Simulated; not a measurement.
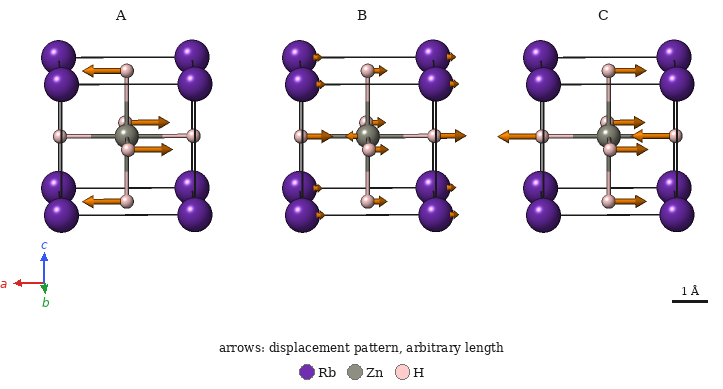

Modes of crystalline RbZnH3 (a generated structure) at a fixed volume, space group Pm-3m (No. 221), at the zone centre (one member of each degenerate set). Displacements are drawn as orange arrows; their common scale and sign are arbitrary. Style: ball-and-stick. Shown: the cell of the calculation, from a free direction. Only the shorter bonds are drawn.

Computed with DFT PBE+D3(BJ), scalar-relativistic, plane waves, PAW.

The frequencies depend somewhat on the k-mesh and the smearing.

Question: Give the symmetry species and the selection rules of each.

Answer: A is T₂u, silent by symmetry (neither infrared- nor Raman-active) (793 cm⁻¹). B is T₁u, infrared-active by symmetry (46 cm⁻¹). C is T₁u, infrared-active by symmetry (988 cm⁻¹). The crystal has a centre of inversion, so no mode is both. In a metal the free carriers screen the infrared response.

The PBE+D3(BJ) phonon run behind this needed 52 s on 2 threads of Arm Neoverse V1, with a peak memory of 0.91 GiB. The command was `dft run input.yaml --threads 2 --pin off --max-ram 5120MiB --backend cpu --events-out ev --progress --plain --runs-dir out`. The host was shared, and the program was a development build.
